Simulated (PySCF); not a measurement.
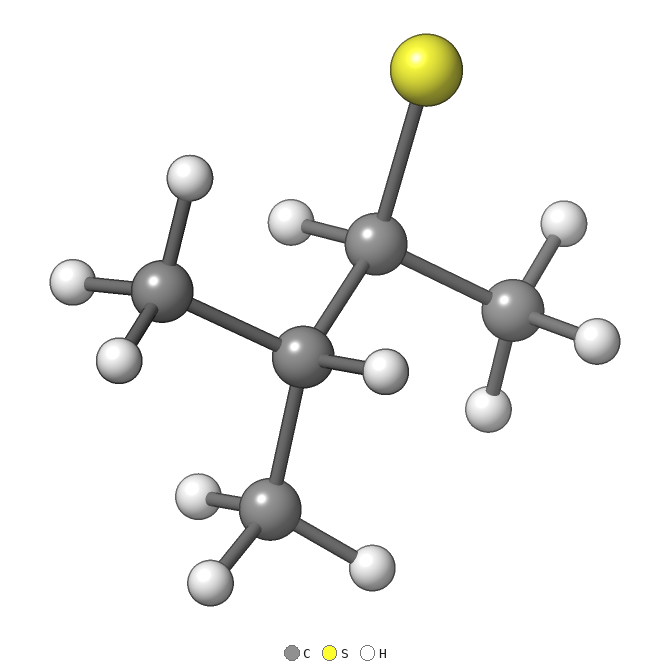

State: charge −1, singlet. The geometry was computed by an optimisation with PBE0-D3(BJ)/def2-SVP. No frequency run is at hand to confirm it as a minimum. Level of theory: ωB97X-D/def2-SVPD, gas phase (PySCF 2.14.0).

Question: What is the mean static polarisability?

Answer: 105.7 bohr³.

Question: Give the HOMO energy (Kohn–Sham orbital) at this level.

Answer: −1.93 eV.

Timing: the TDDFT wB97X-D/def2-SVPD run behind this (17 atoms in its input) took 3.6 min of wall time on one thread (processor not recorded).
